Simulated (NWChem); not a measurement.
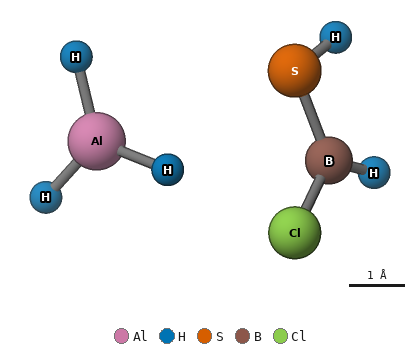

The structure as given in the input (ball-and-stick view, seen at a tilt). Sticks mark near contacts. Bond lengths as drawn: Al–H 1.59 Å, B–Cl 1.75 Å, B–H 1.19 Å, B–S 1.78 Å and H–S 1.34 Å.

# Run report: AlBH5SCl, single-point calculation

System: AlBH5SCl.
Method: MP2/6-311+G**, RHF (NWChem 7.3.0).

### Input file
```
start albclh5s
title "AlBClH5S"
memory stack 880 mb heap 220 mb global 1100 mb

geometry units angstrom noautosym nocenter noautoz
Al    -0.000170     0.000250    -0.000030
H      0.619320     0.685950     1.288680
H     -1.354680    -0.816950     0.110180
H      0.735520     0.130750    -1.398820
S      2.110750     2.674810    -1.917410
B      1.280720     2.220310    -3.423290
Cl     1.369790     0.561720    -3.958790
H      1.758430     3.970780    -1.947150
H      0.671010     3.008960    -4.070850
end

basis spherical bse
* library 6-311+G**
end

scf
thresh 1e-08
maxiter 80
print low
end

mp2
freeze core 16
tight
end

task mp2 energy
```

Machine: 1 thread of Intel Xeon (Granite Rapids), 16 GiB of memory available, shared host.

Command:
```bash
nwchem albclh5s.nw > albclh5s.out
```

### What the program printed
```
Northwest Computational Chemistry Package (NWChem) 7.3.0
             --------------------------------------------------------

           Job information
           ---------------

    nwchem branch   = 7.3.0
    use scalapack   = T
    input           = albclh5s.nw
    prefix          = albclh5s.
    data base       = ./albclh5s.db
    status          = startup
    nproc           =        1

           Memory information
           ------------------

    heap     =     28835838 doubles =      220.0 Mbytes
    stack    =    115343355 doubles =      880.0 Mbytes
    global   =    144179200 doubles =     1100.0 Mbytes (distinct from heap & stack)
    total    =    288358393 doubles =     2200.0 Mbytes
    verify   = yes
    hardfail = no

           Directory information
           ---------------------

  0 permanent = .
  0 scratch   = .

                                NWChem Input Module
                                -------------------

                                     AlBClH5S
                                     --------

 Scaling coordinates for geometry "geometry" by  1.889725989
 (inverse scale =  0.529177249)

                             Geometry "geometry" -> ""
                             -------------------------

 Output coordinates in angstroms (scale by  1.889725989 to convert to a.u.)

  No.       Tag          Charge          X              Y              Z
 ---- ---------------- ---------- -------------- -------------- --------------
    1 Al                  13.0000    -0.00017000     0.00025000    -0.00003000
    2 H                    1.0000     0.61932000     0.68595000     1.28868000
    3 H                    1.0000    -1.35468000    -0.81695000     0.11018000
    4 H                    1.0000     0.73552000     0.13075000    -1.39882000
    5 S                   16.0000     2.11075000     2.67481000    -1.91741000
    6 B                    5.0000     1.28072000     2.22031000    -3.42329000
    7 Cl                  17.0000     1.36979000     0.56172000    -3.95879000
    8 H                    1.0000     1.75843000     3.97078000    -1.94715000
    9 H                    1.0000     0.67101000     3.00896000    -4.07085000

      Atomic Mass
      -----------

      Al                26.981540
      H                  1.007825
      S                 31.972070
      B                 11.009310
      Cl                34.968850

 Effective nuclear repulsion energy (a.u.)     212.1828016851

            Nuclear Dipole moment (a.u.)
            ----------------------------
        X                 Y               Z
 ---------------- ---------------- ----------------
   124.5129493465   133.0943273414  -228.8699868124

            XYZ format geometry
            -------------------
     9
 geometry
 Al                   -0.00017000     0.00025000    -0.00003000
 H                     0.61932000     0.68595000     1.28868000
 H                    -1.35468000    -0.81695000     0.11018000
 H                     0.73552000     0.13075000    -1.39882000
 S                     2.11075000     2.67481000    -1.91741000
 B                     1.28072000     2.22031000    -3.42329000
 Cl                    1.36979000     0.56172000    -3.95879000
 H                     1.75843000     3.97078000    -1.94715000
 H                     0.67101000     3.00896000    -4.07085000

 ==============================================================================
                                internuclear distances
 ------------------------------------------------------------------------------
       center one      |      center two      | atomic units |  angstroms
 ------------------------------------------------------------------------------
    2 H                |   1 Al               |     2.99671  |     1.58579
    3 H                |   1 Al               |     2.99667  |     1.58577
    4 H                |   1 Al               |     2.99680  |     1.58584
    6 B                |   5 S                |     3.36095  |     1.77854
    7 Cl               |   6 B                |     3.29789  |     1.74517
    8 H                |   5 S                |     2.53854  |     1.34334
    9 H                |   6 B                |     2.24635  |     1.18872
 ------------------------------------------------------------------------------
                         number of included internuclear distances:          7
 ==============================================================================

 ==============================================================================
                                 internuclear angles
 ------------------------------------------------------------------------------
        center 1       |       center 2       |       center 3       |  degrees
 ------------------------------------------------------------------------------
    2 H                |   1 Al               |   3 H                |   120.00
    2 H                |   1 Al               |   4 H                |   120.00
    3 H                |   1 Al               |   4 H                |   120.00
    6 B                |   5 S                |   8 H                |    96.05
    5 S                |   6 B                |   7 Cl               |   118.61
    5 S                |   6 B                |   9 H                |   122.08
    7 Cl               |   6 B                |   9 H                |   119.31
 ------------------------------------------------------------------------------
                            number of included internuclear angles:          7
 ==============================================================================

 Summary of "ao basis" -> "" (spherical)
 ------------------------------------------------------------------------------
       Tag                 Description            Shells   Functions and Types
 ---------------- ------------------------------  ------  ---------------------
 *                         6-311+G**                  on all atoms

                      Basis "ao basis" -> "ao basis" (spherical)
                      -----
  [basis functions not shown]

 Summary of "ao basis" -> "ao basis" (spherical)
 ------------------------------------------------------------------------------
       Tag                 Description            Shells   Functions and Types
 ---------------- ------------------------------  ------  ---------------------
 Al                        6-311+G**                14       30   7s6p1d
 H                         6-311+G**                 4        6   3s1p
 S                         6-311+G**                14       30   7s6p1d
 B                         6-311+G**                10       22   5s4p1d
 Cl                        6-311+G**                14       30   7s6p1d

                                 NWChem SCF Module
                                 -----------------

                                     AlBClH5S

  ao basis        = "ao basis"
  functions       =   142
  atoms           =     9
  closed shells   =    28
  open shells     =     0
  charge          =   0.00
  wavefunction    = RHF
  input vectors   = atomic
  output vectors  = ./albclh5s.movecs
  use symmetry    = F
  symmetry adapt  = F

 Forming initial guess at       0.1s

 Starting SCF solution at       0.7s

       Final RHF  results
       ------------------

         Total SCF energy =  -1126.596302527171
      One-electron energy =  -1981.006791565340
      Two-electron energy =    642.227687353083
 Nuclear repulsion energy =    212.182801685086

        Time for solution =     30.4s

                   NWChem MP2 Semi-direct Energy/Gradient Module
                   ---------------------------------------------

                                     AlBClH5S

  Basis functions       =    142
  Molecular orbitals    =    142
  Frozen core           =     16
  Frozen virtuals       =      0
  Active alpha occupied =     12
  Active beta occupied  =     12
  Active alpha virtual  =    114
  Active beta virtual   =    114
  Use MO symmetry       = F
  Use skeleton AO sym   = F

  AO/Fock/Back tols     =   1.0D-11  1.0D-11  1.0D-11

 GA uses MA = F    GA memory limited = T

 Available:
  local mem=  1.26D+08
 global mem=  1.44D+08
 local disk=  0.00D+00
   1 passes of  12:        3145728                      76018                  42444169.
   1 passes of  12: M    126150482           G      144138872           F     123004754.

 Semi-direct pass number   1 of   1  for RHF alpha+beta  at       31.2s
 Done moints_semi at       36.5s
 Done maket at       36.8s
 Done multipass loop at       36.8s

          -------------------------------------------
          SCF energy               -1126.596302527171
          Correlation energy          -0.449700571125
          Singlet pairs               -0.305553046975
          Triplet pairs               -0.144147524150
          Total MP2 energy         -1127.046003098297
          -------------------------------------------

          ---------------------------------------------------
                    Spin Component Scaled (SCS) MP2
          Same spin pairs                     -0.096098349433
          Same spin scaling factor             0.333333333333
          Opposite spin pairs                 -0.353602221692
          Opposite spin scaling fact.          1.200000000000
          SCS-MP2 correlation energy          -0.456355449175
          Total SCS-MP2 energy             -1127.052657976346
          ---------------------------------------------------

 -----------------------
 Task  times  cpu:       36.7s     wall:       36.7s
 Total times  cpu:       36.8s     wall:       36.8s
```

### Results in brief

| quantity | value |
| --- | --- |
| outcome | converged |
| total energy | −1127.046003 hartree |
| SCF energy | −1126.596303 hartree |
| correlation energy | −0.449701 hartree |
| basis functions | 142 |
| wall time | 38 s |
| peak memory | 0.6 GiB |
